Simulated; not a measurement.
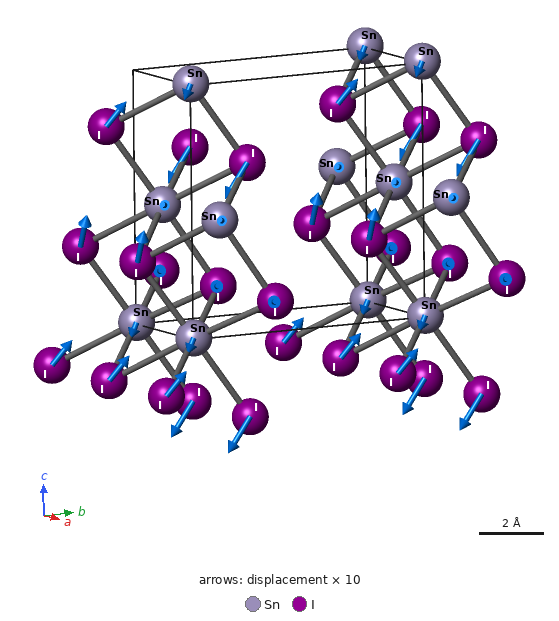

A relaxation of crystalline SnI2 (a generated structure, set up in P1) (coarse preliminary run). The starting structure is drawn; blue arrows show the displacements (the part carried along by the change of the cell is left out), magnified 10 times.

Style: ball-and-stick. Shown: the cell of the calculation, slightly off an axis.

Method: DFT PBE, scalar-relativistic, plane waves, PAW.

Input
```yaml
crystal:
  lattice:
    - [-2.3469354943, 3.9244125655, 0.0709437715]
    - [0.1040201127, 0.1997239601, 7.8221859151]
    - [7.0029186278, 3.9025380021, 0.1929646903]
  atoms:
    - { symbol: Sn, position: [0.9996881532, 0.0028823168, 0.0062746559] }
    - { symbol: Sn, position: [0.5064057809, -0.003696852, 0.5017857357] }
    - { symbol: I, position: [0.504108086, 0.2327748492, 0.1610350482] }
    - { symbol: I, position: [-0.0099527045, 0.2447387127, 0.6742157294] }
    - { symbol: I, position: [-0.005072944, 0.7659321767, 0.3270386692] }
    - { symbol: I, position: [0.5048236283, 0.7573687967, 0.8296501616] }
basis:
  ecutwfc: 420
kpoints:
  mp_grid: { grid: [4, 2, 2] }
hamiltonian:
  xc: pbe
scf:
  occupations: { method: gaussian, width: 0.1 }
  lower_state_search: "off"
output:
  forces: true
  stress: true
  eigenvalues: true
relax:
  adjacent_minimum: "off"
  f_tol: 0.025
  max_steps: 60
  cell: { stress_tol: 0.25 }
```

Launched with:
```bash
dft run input.yaml --threads 1 --pin off --max-ram 2560MiB --backend cpu --events-out ev --progress --plain --runs-dir out
```

Which element moves most?

Iodine: up to 0.14 Å, against 0.06 Å for tin.

What happened in the run?

After 2 accepted moves (3 points after the start) the energy has fallen by 90.5 meV per cell of the calculation. Largest force component: 0.29 eV/Å at the start, 0.0093 eV/Å at the end. Pressure: −0.24 GPa at the start and −0.03 GPa at the end. At 1 point the geometry stayed and the basis and grid were re-selected for the new cell (energy shift of less than 0.05 meV per cell of the calculation at most each time). The atom that moves furthest relative to the cell is I4 (0.14 Å along [0 −2 −3]). Largest moves by element: I 0.14 Å, Sn 0.06 Å. The drawn cell changes at constant volume: a 4.573 → 4.584 Å (+0.2 %), b 7.825 → 7.856 Å (+0.4 %), c 8.019 → 7.956 Å (−0.8 %), α 87.2° → 88.2°, β 91.7° → 90.1°, γ 88.2° → 88.7°. Among the contacts that change: Sn2–I4 3.383 → 3.232 Å, Sn1–I5 3.099 → 3.225 Å, Sn1–I6 3.350 → 3.232 Å, Sn2–I5 3.315 → 3.231 Å. Among the angles between lasting bonds that change: I4–Sn2–I5 94.0° → 89.7°, I6–Sn1–I6 86.3° → 90.4°, Sn1–I6–Sn1 86.3° → 90.4°. The space group (tolerance 0.01 Å) goes from P1 (No. 1) to P-1 (No. 2). The run took 120 s on 1 thread of Intel(R) Xeon(R) Processor @ 2.50GHz (Skylake/Cascade Lake) (shared host), peak memory 0.54 GiB.

Limits of the set-up: layers or molecules are held without a dispersion correction, so their spacing is unreliable.
